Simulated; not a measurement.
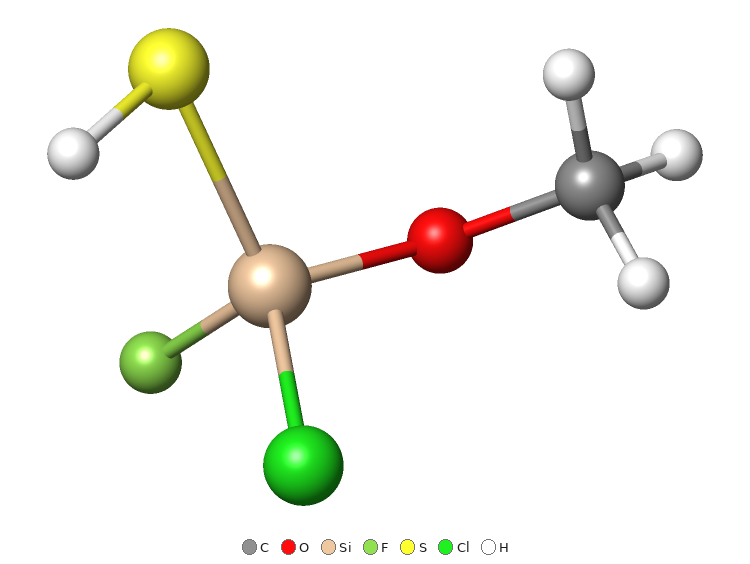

Source: calculation with the program.

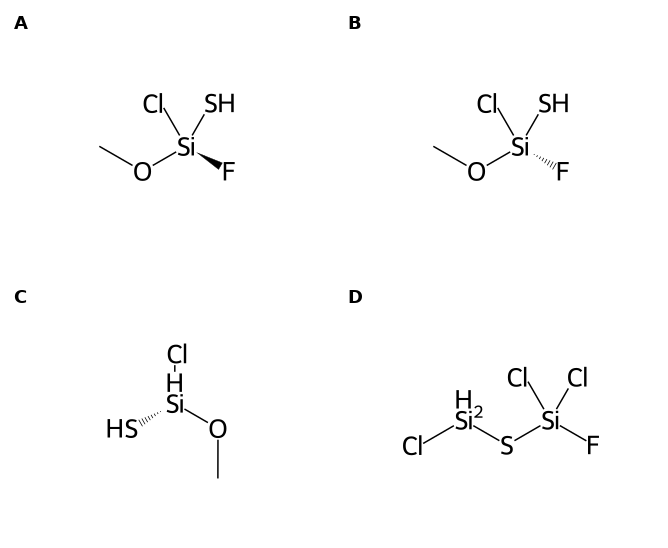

Which structural formula matches the 3D model?

Answer. B, `CO[Si@](F)(S)Cl`.

Run times: 4 timed runs behind this (inputs of 9 to 10 atoms) took 26 to 60 s of wall time each, on one NVIDIA H100 GPU, with 2 threads of AMD EPYC 7R13. The hosts and some GPUs were shared, and the program was a development build.
